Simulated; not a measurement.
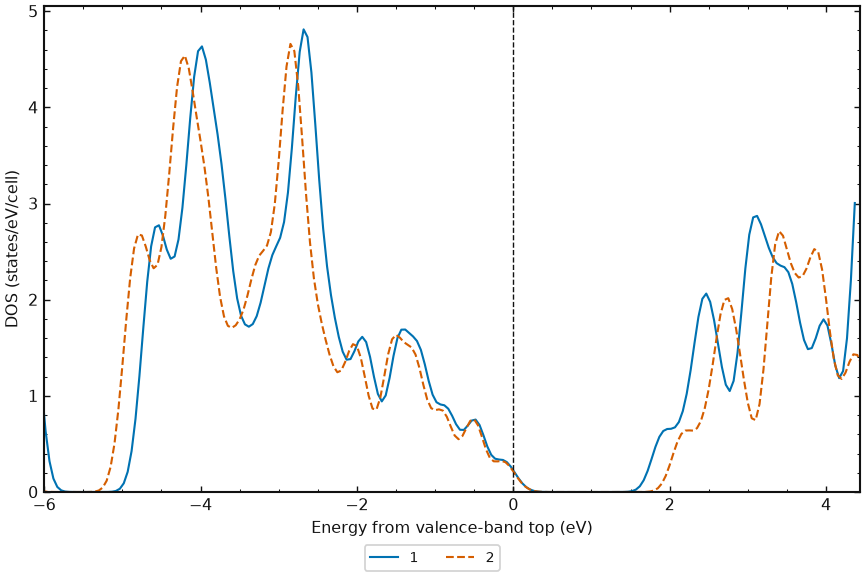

Total densities of states of Si2HCl (slab), 4 atoms in the cell, hydrostatic strain −2.5%, by two methods on the same cell. The curves are built from the levels of the k mesh with Gaussians 0.3 eV wide, which also blur the band edges. Each is counted from its own valence-band top.

Q: Which curve is which? The methods: r2SCAN, PBE.

A: 1 is PBE; 2 is r2SCAN. PBE gives a gap of 1.85 eV and r2SCAN gives a gap of 2.11 eV.

Settings. PBE: DFT, PBE, plane waves, PAW, no spin polarisation, 12×12×1 k mesh, 420 eV cutoff, Fermi-Dirac smearing of 0.02 eV. r2SCAN: DFT, r2SCAN, plane waves, PAW, no spin polarisation, 12×12×1 k mesh, 500 eV cutoff.

Wall times with 4 atoms in the input: PBE single point, 4.5 s; r2SCAN single point, 10 s. They ran on 4 threads of Arm Neoverse V1. This isn't a like-for-like benchmark. The hosts were shared, and the program was a development build.
